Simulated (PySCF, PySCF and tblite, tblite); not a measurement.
# C7H10Si: a path driven as ring inversion, and NMR exchange

How fast is ring inversion in C7H10Si (`[SiH3]C1C=CC=CC=C1`), and when do the exchanging lines merge?

Computed with tblite 0.8.0 (tight binding) and PySCF 2.14.0 (DFT, with response routines of our own); each step states its level. Atoms count from 0 throughout.

## (1) The molecule as given

18 atoms, charge 0, multiplicity 1; geometry from: force field or distance geometry start.

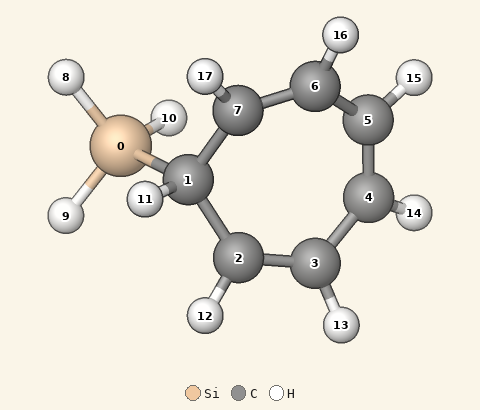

The starting geometry (silicon light orange, carbon grey, hydrogen white), atoms numbered.

## (2) GFN2-xTB relaxation, start minimum

The job: settings as JSON, then the geometry in Å.

```
{"job": {"xc": "GFN2-xTB", "basis": "xTB", "kind": "relax"}, "charge": 0, "multiplicity": 1}
Si    -2.075100     0.018000    -1.059100
C     -0.901000     0.693900     0.266200
C     -0.548500    -0.330400     1.352900
C      0.498600    -1.141800     1.412700
C      1.527600    -1.311000     0.432900
C      1.969300    -0.384900    -0.437300
C      1.525400     0.982600    -0.561900
C      0.299200     1.444100    -0.288500
H     -2.505300     1.124500    -1.956900
H     -3.313100    -0.531400    -0.412000
H     -1.460000    -1.049700    -1.884700
H     -1.484800     1.456100     0.802600
H     -1.275400    -0.369800     2.184000
H      0.584500    -1.817900     2.275000
H      1.996200    -2.282400     0.411900
H      2.782600    -0.658300    -1.094900
H      2.261500     1.674400    -0.962500
H      0.109400     2.490400    -0.492000
```

On the command line:

```sh
$ OMP_NUM_THREADS=1 python ens_run.py task.json out
```

The driver reads the study from task.json and runs its stages one after another.

What it wrote:

```text
step      E/eV     max force
  0    -591.46848    1.117
  1    -591.51671    0.684
  2    -591.53429    0.321
  3    -591.54101    0.224
  4    -591.55285    0.324
  5    -591.56111    0.232
  6    -591.56763    0.181
  7    -591.57250    0.168
  8    -591.57771    0.246
  9    -591.58226    0.204
 10    -591.58588    0.144
 11    -591.58951    0.147
 12    -591.59300    0.186
 13    -591.59621    0.223
 14    -591.59906    0.182
 15    -591.60152    0.194
 16    -591.60359    0.134
 17    -591.60543    0.100
 18    -591.60744    0.093
 19    -591.61004    0.163
 20    -591.61324    0.180
 21    -591.61636    0.115
 22    -591.61889    0.126
 23    -591.62116    0.129
 24    -591.62389    0.122
 25    -591.62738    0.141
 26    -591.63125    0.178
 27    -591.63519    0.181
 28    -591.63957    0.176
 29    -591.64518    0.208
 30    -591.65226    0.203
 31    -591.65913    0.171
 32    -591.66426    0.157
 33    -591.66880    0.164
 34    -591.67316    0.134
 35    -591.67632    0.113
 36    -591.67827    0.106
 37    -591.67966    0.125
 38    -591.68119    0.129
 39    -591.68327    0.099
 40    -591.68595    0.114
 41    -591.68785    0.103
 42    -591.69017    0.118
 43    -591.69295    0.125
 44    -591.69648    0.135
 45    -591.70015    0.155
 46    -591.70323    0.106
 47    -591.70526    0.097
 48    -591.70635    0.060
 49    -591.70682    0.038
 50    -591.70707    0.032
 51    -591.70732    0.038
 52    -591.70752    0.033
 53    -591.70766    0.021
 54    -591.70774    0.019
 55    -591.70779    0.015
 56    -591.70785    0.013
 57    -591.70789    0.018
 58    -591.70794    0.023
 59    -591.70799    0.022
 60    -591.70805    0.016
 61    -591.70808    0.009
 62    -591.70810    0.006
 63    -591.70810    0.005
 64    -591.70811    0.005
 65    -591.70811    0.004
 66    -591.70812    0.004
 67    -591.70812    0.005
 68    -591.70812    0.004
 69    -591.70812    0.002
```

Gain 0.240 eV; displacement 0.36 Å root mean square.

## (3) Relaxed scan, ring torsion 2 driven

The job: settings as JSON, then the geometry in Å.

```
{"job": {"xc": "GFN2-xTB", "basis": "xTB", "coordinate": [["t", [2, 3, 4, 5], 1.0]], "kind": "drive"}, "charge": 0, "multiplicity": 1}
Si    -1.780981    -0.167118    -1.102537
C     -0.938534     0.772083     0.343515
C     -0.520413    -0.117529     1.470804
C      0.399003    -1.082403     1.376268
C      1.237052    -1.349242     0.236998
C      1.684760    -0.419443    -0.627590
C      1.396059     0.988408    -0.549615
C      0.277184     1.538958    -0.069862
H     -2.171131     0.841359    -2.091485
H     -2.971283    -0.817532    -0.548077
H     -0.923397    -1.164534    -1.730268
H     -1.676004     1.484134     0.727379
H     -1.020021     0.037399     2.419191
H      0.565648    -1.723890     2.233627
H      1.615757    -2.360769     0.154602
H      2.408954    -0.713282    -1.377585
H      2.186742     1.642881    -0.897209
H      0.221846     2.616837     0.020187
```

What it wrote:

```text
point  coordinate     E/eV
  0     16.400     -591.66847
  1      1.200     -591.56416
  2    -14.400     -591.41196
  3    -30.800     -591.35233
```

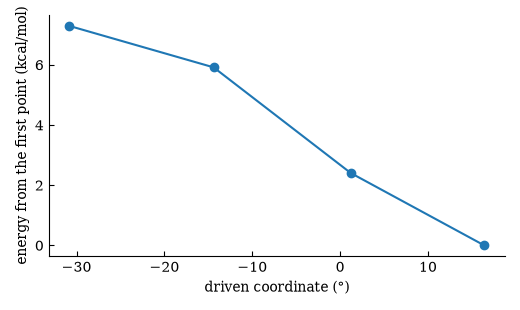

Energy along the scan.

## (4) Nudged elastic band, leg 1

Changed since step 3:

```diff
@@ -1,2 +1,2 @@
-{"job": {"xc": "GFN2-xTB", "basis": "xTB", "coordinate": [["t", [2, 3, 4, 5], 1.0]], "kind": "drive"}, "charge": 0, "multiplicity": 1}
+{"job": {"xc": "GFN2-xTB", "basis": "xTB", "kind": "neb"}, "charge": 0, "multiplicity": 1}
 Si    -1.780981    -0.167118    -1.102537
```

What it wrote:

```text
image   E - E0 / eV
  0       0.0000
  1       0.0839
  2       0.2142
  3       0.3119
  4       0.3034
  5       0.1435
  6       0.0239
```

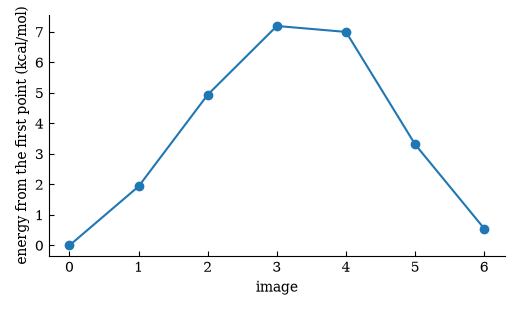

Energy along the band.

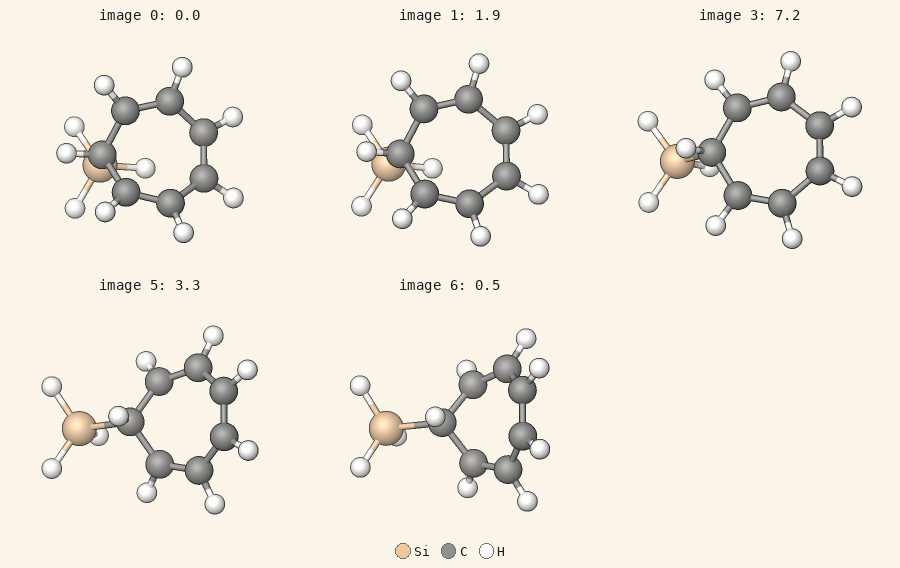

Images along the band, with energies in kcal/mol.

## (5) Saddle search, leg 1

The job: settings as JSON, then the geometry in Å.

```
{"job": {"xc": "GFN2-xTB", "basis": "xTB", "kind": "saddle"}, "charge": 0, "multiplicity": 1}
Si    -2.380886     0.330455    -0.879578
C     -0.843935     0.634024     0.248093
C     -0.595349    -0.597073     1.063782
C      0.493168    -1.339382     1.252752
C      1.839355    -1.161421     0.744474
C      2.281755    -0.244193    -0.122275
C      1.529811     0.814255    -0.767293
C      0.262142     1.183449    -0.598919
H     -2.710250     1.582095    -1.563507
H     -3.508372    -0.077457    -0.040056
H     -2.050366    -0.713355    -1.846817
H     -1.138703     1.431927     0.949781
H     -1.494997    -0.923835     1.576795
H      0.384934    -2.207536     1.893200
H      2.556610    -1.873283     1.134192
H      3.331247    -0.268181    -0.389130
H      2.114782     1.392713    -1.473532
H     -0.070945     2.036798    -1.181962
```

What it wrote:

```text
step      E/eV     max force
  0    -591.39622   0.0279
  1    -591.39072   0.0271
  2    -591.38508   0.0467
  3    -591.38196   0.0475
  4    -591.38134   0.0617
  5    -591.38162   0.0163
  6    -591.38166   0.0000
lowest wavenumbers (cm-1): -75.1 108.7 184.2 209.8 259.2 332.7
```

Point group Cs; 1 imaginary mode, 75i cm⁻¹, carried by Si0, C7, C2, C4. Steps downhill from it reached both ends.

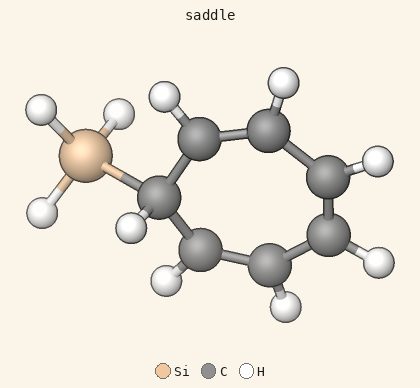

The saddle point.

## (6) Shieldings, start: PBE0/pcSseg-1 in chloroform

The job: settings as JSON, then the geometry in Å.

```
{"job": {"kind": "nmr", "xc": "PBE0", "basis": "pcSseg-1", "solvent": "chloroform", "pop": false}, "charge": 0, "multiplicity": 1}
Si    -1.780981    -0.167118    -1.102537
C     -0.938534     0.772083     0.343515
C     -0.520413    -0.117529     1.470804
C      0.399003    -1.082403     1.376268
C      1.237052    -1.349242     0.236998
C      1.684760    -0.419443    -0.627590
C      1.396059     0.988408    -0.549615
C      0.277184     1.538958    -0.069862
H     -2.171131     0.841359    -2.091485
H     -2.971283    -0.817532    -0.548077
H     -0.923397    -1.164534    -1.730268
H     -1.676004     1.484134     0.727379
H     -1.020021     0.037399     2.419191
H      0.565648    -1.723890     2.233627
H      1.615757    -2.360769     0.154602
H      2.408954    -0.713282    -1.377585
H      2.186742     1.642881    -0.897209
H      0.221846     2.616837     0.020187
```

What it wrote:

```text
coarse grid: 15432 points
cycle   1  E = -561.6116325737  dE =  1.100e+00  |g| = 3.651e-01  |ddm| = 3.985e+00
cycle   2  E = -561.6114581119  dE =  1.745e-04  |g| = 3.783e-01  |ddm| = 7.786e-01
cycle   3  E = -561.6494612262  dE = -3.800e-02  |g| = 3.899e-02  |ddm| = 4.321e-01
cycle   4  E = -561.6497393807  dE = -2.782e-04  |g| = 1.867e-02  |ddm| = 5.694e-02
cycle   5  E = -561.6498022496  dE = -6.287e-05  |g| = 9.945e-03  |ddm| = 2.291e-02
cycle   6  E = -561.6498280095  dE = -2.576e-05  |g| = 1.652e-03  |ddm| = 1.014e-02
cycle   7  E = -561.6498287077  dE = -6.982e-07  |g| = 2.545e-04  |ddm| = 1.730e-03
final grid: 144104 points
cycle   8  E = -561.6981854738  dE = -3.962e-05  |g| = 7.143e-03  |ddm| = 3.374e-02
cycle   9  E = -561.6981825997  dE =  2.874e-06  |g| = 7.958e-03  |ddm| = 1.570e-02
cycle  10  E = -561.6981994457  dE = -1.685e-05  |g| = 7.334e-04  |ddm| = 8.841e-03
cycle  11  E = -561.6981995376  dE = -9.189e-08  |g| = 3.811e-04  |ddm| = 1.024e-03
cycle  12  E = -561.6981995766  dE = -3.902e-08  |g| = 6.525e-05  |ddm| = 3.746e-04
cycle  13  E = -561.6981995775  dE = -9.134e-10  |g| = 2.586e-05  |ddm| = 7.344e-05
converged SCF energy = -561.6981995775

GIAO shielding tensors (ppm)
atom      isotropic    diamagn.    paramagn.     s11        s22        s33       span
  0 Si     445.772     879.588    -433.817    405.959    457.106    474.250     68.291
  1 C      157.631     252.031     -94.399    141.220    159.285    172.390     31.170
  2 C       57.160     255.913    -198.753    -21.865     27.810    165.534    187.399
  3 C       54.241     254.452    -200.211    -54.797     61.087    156.435    211.232
  4 C       46.452     254.782    -208.330    -70.852     45.010    165.199    236.050
  5 C       46.473     254.786    -208.313    -70.814     45.023    165.210    236.024
  6 C       54.258     254.449    -200.192    -54.775     61.103    156.445    211.220
  7 C       57.161     255.914    -198.753    -21.859     27.804    165.539    187.398
  8 H       28.454      29.210      -0.755     24.837     26.170     34.356      9.520
  9 H       28.453      29.208      -0.755     24.835     26.168     34.356      9.521
 10 H       27.674      29.129      -1.455     21.547     30.256     31.218      9.672
 11 H       28.419      32.011      -3.592     24.895     26.316     34.046      9.151
 12 H       26.116      31.226      -5.109     20.569     26.811     30.969     10.400
 13 H       25.185      29.955      -4.770     22.615     25.017     27.922      5.307
 14 H       24.755      30.294      -5.539     21.702     25.409     27.153      5.452
 15 H       24.756      30.294      -5.538     21.703     25.410     27.156      5.453
 16 H       25.185      29.952      -4.768     22.615     25.018     27.922      5.307
 17 H       26.117      31.225      -5.108     20.568     26.813     30.970     10.402
```

Run time: 27 s. Hardware: 1 thread of Arm Neoverse V1, shared host; peak memory 0.98 GiB.

In short: HOMO -6.22 eV, LUMO -1.03 eV; dipole 0.72 D.

## (7) Shieldings, saddle of leg 1: PBE0/pcSseg-1 in chloroform

The job: settings as JSON, then the geometry in Å.

```
{"job": {"kind": "nmr", "xc": "PBE0", "basis": "pcSseg-1", "solvent": "chloroform", "pop": false}, "charge": 0, "multiplicity": 1}
Si    -2.457524     0.420824    -0.818852
C     -0.830384     0.588803     0.202227
C     -0.595503    -0.687942     0.954420
C      0.515369    -1.373763     1.215491
C      1.886178    -1.096379     0.839129
C      2.330942    -0.173562    -0.021406
C      1.551286     0.775602    -0.788823
C      0.259779     1.086631    -0.700410
H     -2.751958     1.708496    -1.449891
H     -3.547307     0.058561     0.088982
H     -2.277922    -0.614325    -1.835883
H     -1.020064     1.377717     0.950192
H     -1.515696    -1.095561     1.362038
H      0.402832    -2.274271     1.809243
H      2.617150    -1.741047     1.311649
H      3.398070    -0.120756    -0.199285
H      2.130521     1.310412    -1.533530
H     -0.095769     1.850560    -1.385290
```

What it wrote:

```text
coarse grid: 15432 points
cycle   1  E = -561.6003776360  dE =  1.071e+00  |g| = 3.637e-01  |ddm| = 4.087e+00
cycle   2  E = -561.6030408212  dE = -2.663e-03  |g| = 3.610e-01  |ddm| = 8.058e-01
cycle   3  E = -561.6383066845  dE = -3.527e-02  |g| = 4.413e-02  |ddm| = 4.077e-01
cycle   4  E = -561.6385445013  dE = -2.378e-04  |g| = 3.168e-02  |ddm| = 6.278e-02
cycle   5  E = -561.6387946184  dE = -2.501e-04  |g| = 7.800e-03  |ddm| = 3.391e-02
cycle   6  E = -561.6388101819  dE = -1.556e-05  |g| = 1.471e-03  |ddm| = 8.737e-03
cycle   7  E = -561.6388106947  dE = -5.128e-07  |g| = 2.120e-04  |ddm| = 1.376e-03
final grid: 144104 points
cycle   8  E = -561.6871882689  dE = -3.252e-05  |g| = 6.940e-03  |ddm| = 3.887e-02
cycle   9  E = -561.6871867561  dE =  1.513e-06  |g| = 7.429e-03  |ddm| = 1.519e-02
cycle  10  E = -561.6872017670  dE = -1.501e-05  |g| = 5.874e-04  |ddm| = 7.875e-03
cycle  11  E = -561.6872018243  dE = -5.735e-08  |g| = 3.132e-04  |ddm| = 7.885e-04
cycle  12  E = -561.6872018504  dE = -2.605e-08  |g| = 6.259e-05  |ddm| = 3.296e-04
cycle  13  E = -561.6872018512  dE = -8.781e-10  |g| = 2.134e-05  |ddm| = 7.030e-05
converged SCF energy = -561.6872018512

GIAO shielding tensors (ppm)
atom      isotropic    diamagn.    paramagn.     s11        s22        s33       span
  0 Si     414.250     879.897    -465.647    386.906    394.348    461.496     74.590
  1 C      149.628     248.093     -98.465    137.293    142.837    168.755     31.462
  2 C       46.679     258.178    -211.499    -50.114     44.257    145.894    196.008
  3 C       54.197     253.424    -199.226    -52.642     69.369    145.866    198.508
  4 C       49.579     254.743    -205.164    -58.741     61.293    146.184    204.926
  5 C       49.570     254.740    -205.171    -58.756     61.281    146.184    204.940
  6 C       54.201     253.421    -199.219    -52.635     69.376    145.863    198.498
  7 C       46.668     258.171    -211.504    -50.128     44.242    145.889    196.017
  8 H       28.027      29.346      -1.319     24.934     26.324     32.823      7.889
  9 H       28.027      29.346      -1.319     24.934     26.323     32.823      7.889
 10 H       27.692      29.257      -1.564     25.178     26.295     31.605      6.427
 11 H       27.345      30.087      -2.742     25.733     26.485     29.818      4.086
 12 H       26.671      32.073      -5.402     22.886     26.373     30.754      7.868
 13 H       26.312      30.284      -3.972     24.583     25.286     29.068      4.485
 14 H       26.327      29.206      -2.879     24.864     25.985     28.132      3.268
 15 H       26.326      29.205      -2.879     24.863     25.985     28.131      3.269
 16 H       26.312      30.284      -3.972     24.583     25.285     29.068      4.485
 17 H       26.671      32.073      -5.402     22.886     26.373     30.754      7.868
```

Wall time 26 s (1 thread of Arm Neoverse V1, shared host); peak memory 1.1 GiB.

Key values: HOMO -5.80 eV, LUMO -1.69 eV; dipole 0.48 D.

## (8) Shieldings, end: PBE0/pcSseg-1 in chloroform

The job: settings as JSON, then the geometry in Å.

```
{"job": {"kind": "nmr", "xc": "PBE0", "basis": "pcSseg-1", "solvent": "chloroform", "pop": false}, "charge": 0, "multiplicity": 1}
Si    -2.529051     0.844383    -0.409599
C     -0.737223     0.366547     0.009955
C     -0.544871    -1.073787     0.365768
C      0.561156    -1.487429     1.000677
C      1.725255    -0.679089     1.211702
C      2.175145     0.251832     0.337888
C      1.546910     0.551691    -0.914541
C      0.223682     0.515340    -1.127139
H     -2.559382     2.256688    -0.792405
H     -3.368443     0.607664     0.765722
H     -2.999537     0.019557    -1.526546
H     -0.363507     0.971924     0.846833
H     -1.325602    -1.777574     0.111176
H      0.619110    -2.507784     1.359625
H      2.353209    -0.943763     2.053511
H      3.146407     0.697986     0.512885
H      2.211872     0.787680    -1.736420
H     -0.172845     0.606160    -2.129250
```

What it wrote:

```text
coarse grid: 15432 points
cycle   1  E = -561.6089514533  dE =  1.113e+00  |g| = 3.689e-01  |ddm| = 3.990e+00
cycle   2  E = -561.6087563043  dE =  1.951e-04  |g| = 3.832e-01  |ddm| = 8.008e-01
cycle   3  E = -561.6476208805  dE = -3.886e-02  |g| = 3.499e-02  |ddm| = 4.313e-01
cycle   4  E = -561.6478700081  dE = -2.491e-04  |g| = 1.281e-02  |ddm| = 5.071e-02
cycle   5  E = -561.6478953413  dE = -2.533e-05  |g| = 7.651e-03  |ddm| = 1.623e-02
cycle   6  E = -561.6479098920  dE = -1.455e-05  |g| = 1.678e-03  |ddm| = 7.769e-03
cycle   7  E = -561.6479106096  dE = -7.176e-07  |g| = 2.702e-04  |ddm| = 1.638e-03
final grid: 144104 points
cycle   8  E = -561.6968619497  dE = -5.089e-05  |g| = 7.360e-03  |ddm| = 4.159e-02
cycle   9  E = -561.6968598988  dE =  2.051e-06  |g| = 7.973e-03  |ddm| = 1.602e-02
cycle  10  E = -561.6968768106  dE = -1.691e-05  |g| = 7.314e-04  |ddm| = 8.757e-03
cycle  11  E = -561.6968768994  dE = -8.872e-08  |g| = 3.830e-04  |ddm| = 1.022e-03
cycle  12  E = -561.6968769375  dE = -3.814e-08  |g| = 8.258e-05  |ddm| = 3.880e-04
cycle  13  E = -561.6968769391  dE = -1.614e-09  |g| = 2.654e-05  |ddm| = 9.925e-05
cycle  14  E = -561.6968769393  dE = -1.711e-10  |g| = 3.842e-06  |ddm| = 2.652e-05
converged SCF energy = -561.6968769393

GIAO shielding tensors (ppm)
atom      isotropic    diamagn.    paramagn.     s11        s22        s33       span
  0 Si     415.688     880.041    -464.354    391.900    392.575    462.587     70.687
  1 C      161.461     251.486     -90.025    136.375    167.329    180.679     44.304
  2 C       63.917     257.894    -193.978    -13.611     43.949    161.411    175.022
  3 C       55.324     254.001    -198.676    -52.805     58.974    159.804    212.609
  4 C       49.434     254.746    -205.312    -64.807     45.811    167.297    232.104
  5 C       49.441     254.745    -205.304    -64.774     45.805    167.292    232.066
  6 C       55.346     253.989    -198.643    -52.739     58.978    159.799    212.538
  7 C       63.978     257.974    -193.996    -13.504     44.112    161.326    174.830
  8 H       27.670      28.738      -1.068     23.755     25.832     33.423      9.668
  9 H       27.667      28.730      -1.063     23.758     25.814     33.429      9.671
 10 H       27.594      29.404      -1.810     24.780     25.599     32.404      7.623
 11 H       31.419      32.820      -1.402     25.243     29.464     39.549     14.306
 12 H       26.469      32.749      -6.280     21.037     27.996     30.374      9.338
 13 H       24.879      30.347      -5.468     21.460     25.199     27.977      6.516
 14 H       24.376      29.500      -5.124     21.159     25.211     26.758      5.599
 15 H       24.375      29.500      -5.124     21.162     25.210     26.754      5.592
 16 H       24.878      30.345      -5.467     21.459     25.197     27.978      6.519
 17 H       26.477      32.764      -6.287     21.049     28.004     30.378      9.329
```

Wall time 27 s (1 thread of Arm Neoverse V1, shared host); peak memory 1 GiB.

This run: HOMO -6.68 eV, LUMO -0.82 eV; dipole 0.33 D.

[end of part 1 of 2]
